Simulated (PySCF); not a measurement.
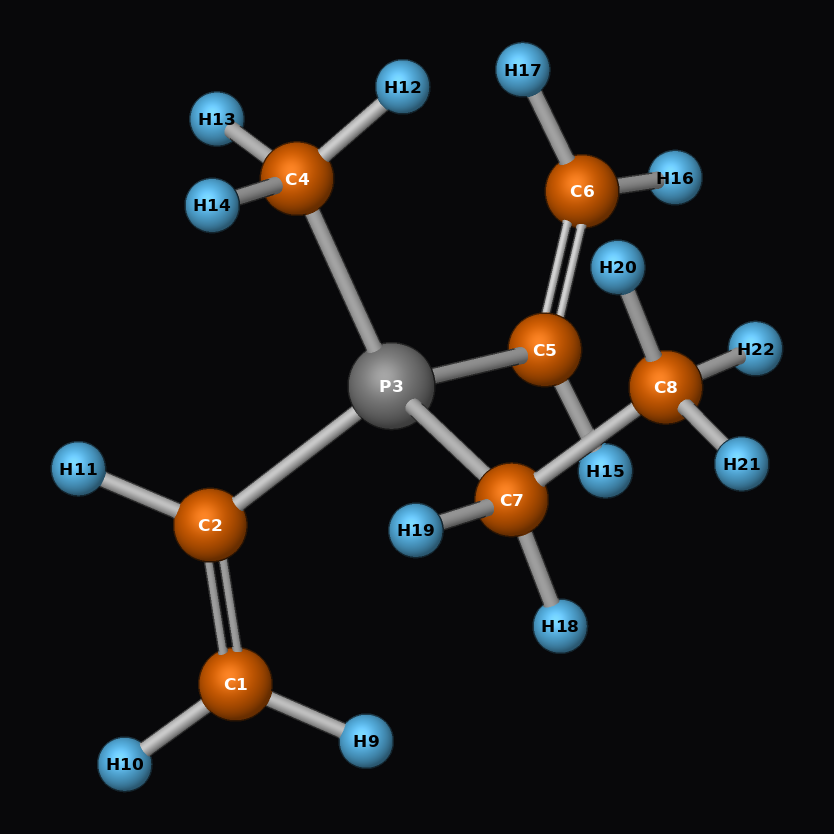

The questions are on isotropic NMR shieldings of the H atoms. Charge +1, singlet. The computed structure is the end point of a GFN2-xTB optimisation. No frequency run is at hand to confirm it as a minimum. Method: GIAO PBE0/pcSseg-1 NMR shielding, non-relativistic, gas phase (PySCF 2.14.0).

Give the isotropic NMR shieldings of the H atoms atom by atom.

| atom | σ (ppm) |
| --- | --- |
| H9 | 24.80 |
| H10 | 24.22 |
| H11 | 25.27 |
| H12 | 29.60 |
| H13 | 29.64 |
| H14 | 29.73 |
| H15 | 25.36 |
| H16 | 24.35 |
| H17 | 24.90 |
| H18 | 29.31 |
| H19 | 29.40 |
| H20 | 30.64 |
| H21 | 29.69 |
| H22 | 30.55 |

The geometry is semi-empirical. Around P such bond lengths and angles can be off by a tenth of an ångström or more and by several degrees, and values that hang on the shape move with them.

Run time: the PBE0/pcSseg-1 NMR shielding run behind this (22 atoms in its input) needed 2.4 min on one thread (processor not recorded).
